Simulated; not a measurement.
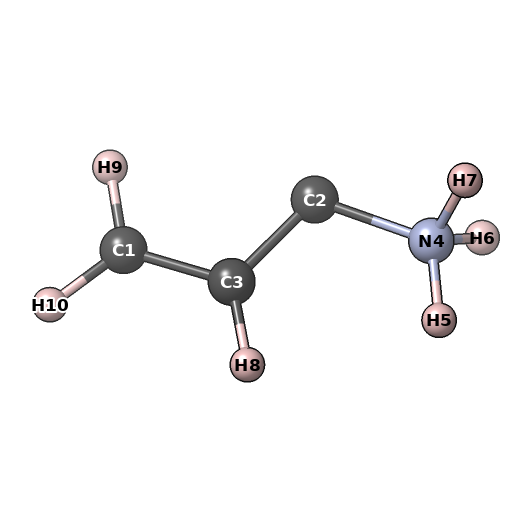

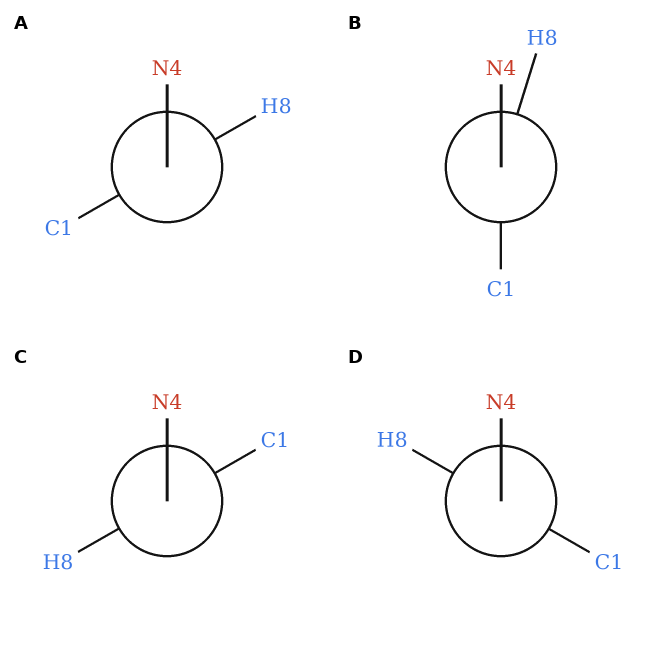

Distant atoms are faded towards the background colour. Bonds that would overlap in a projection are set slightly apart. The species has charge +1 and is a spin singlet. The geometry was computed by an optimisation with PBE0-D4/def2-TZVP. No frequency run is at hand to confirm it as a minimum.

Question: Which Newman projection shows the view along C2–C3, with C2 in front?

Answer: B. The torsion angle N4–C2–C3–C1 is 180°, antiperiplanar (anti).

The PBE0-D4/def2-TZVP run behind this (10 atoms in its input) took 14 s on 2 threads of AMD EPYC 9R45. The host was shared with other jobs. The program was a development build.
